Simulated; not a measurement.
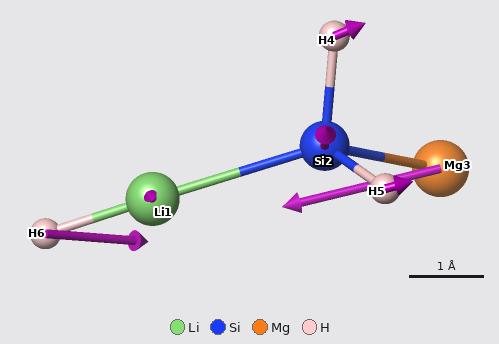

A relaxation of LiMgSiH3. The starting structure is drawn; purple arrows show the displacements, at their true length. The two geometries are superimposed by the best rigid fit.

Style: ball-and-stick. Shown from a free direction.

All numbers below come from RKS PBE-D4/def2-SVP.

The input:
```yaml
crystal:
  periodic: [false, false, false]
  atoms:
    - {symbol: Li, position_ang: [-2.868336, -0.580561, 0.368264]}
    - {symbol: Si, position_ang: [-0.614405, -0.178226, -0.467697]}
    - {symbol: Mg, position_ang: [1.440667, 0.400924, 0.927808]}
    - {symbol: H, position_ang: [-0.118133, -1.352457, -1.282846]}
    - {symbol: H, position_ang: [-0.607182, 0.922460, -1.505982]}
    - {symbol: H, position_ang: [-4.048228, -0.920002, 1.378577]}
basis:
  gaussian: {orbitals: def2-SVP}
hamiltonian: {xc: pbe, dispersion: d4}
relax: {f_tol: 0.03, max_steps: 250}
```

Run as
```bash
dft run in.yaml --threads 2 --pin off --events-out ev --progress --plain --max-ram 4352MiB
```

### What happened in the run?

The largest move after the best rigid fit is that of Mg3, 2.22 Å. By element the largest moves are Mg 2.22 Å, H 1.78 Å, Si 0.60 Å, Li 0.18 Å. Near-neighbour distances that change, for instance: Mg3–H6 5.664 → 1.885 Å, Li1–Mg3 4.455 → 2.704 Å, Li1–H6 1.590 → 1.829 Å, Li1–Si2 2.437 → 2.586 Å. New bonds form: Li1–Mg3 (4.45 → 2.70 Å), Mg3–H6 (5.66 → 1.89 Å). Bond angles that change, for instance: Li1–Si2–Mg3 126.5° → 63.2°, Si2–Li1–H6 159.9° → 102.3°, Li1–Si2–H4 111.1° → 129.1°. After 20 accepted moves (23 points after the start) the energy has fallen by 37.2 kcal/mol. Largest force component: 0.4 eV/Å at the start, 0.009 eV/Å at the end. The line search rejected the trial steps at points 19, 20, 22 of the run, counted from 0. The forces were under the threshold at step 5 (counted from 0), but the run went on from there. The run took 25 s on 2 threads of Arm Neoverse V2, with other jobs on the host.
